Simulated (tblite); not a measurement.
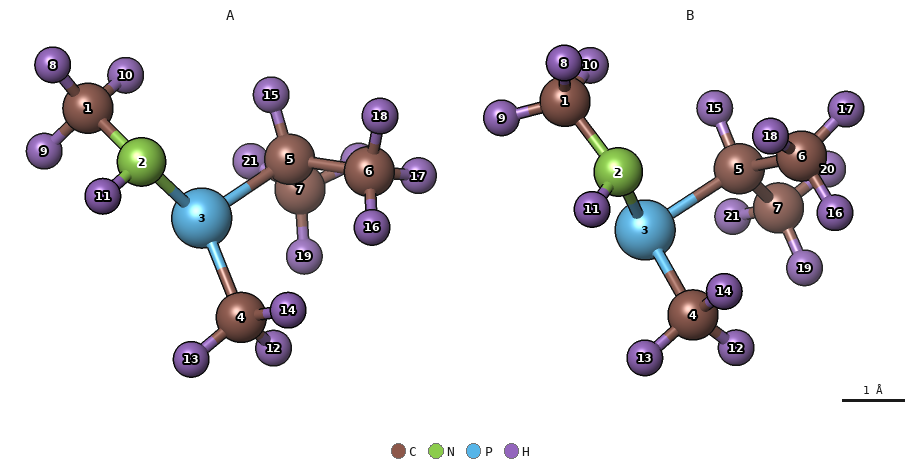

Two geometries of C5H14NP, drawn at one scale. One is the start of a relaxation, the other its converged end. The picture is a ball-and-stick view, seen at a tilt.

All numbers below come from tblite 0.8.0, GFN2-xTB geometry optimisation, gas phase. 

> Which geometry has the lower energy?

Structure B is the relaxed one. The atom that moves furthest after the best rigid fit is H17 (1.33 Å). Largest moves by element: H 1.33 Å, P 0.60 Å, C 0.52 Å, N 0.41 Å. Some distances before and after: C1–H10 1.122 → 1.089 Å, P3–C5 1.858 → 1.887 Å, N2–P3 1.759 → 1.734 Å, C5–C6 1.504 → 1.522 Å. Among the angles between lasting bonds that change: N2–P3–C4 114.4° → 95.5°, N2–P3–C5 114.1° → 97.2°, C1–N2–P3 106.2° → 116.4°. Groups turn about C5–C6 by about 50°. The energy falls by 145.7 kJ/mol in 140 geometry steps.
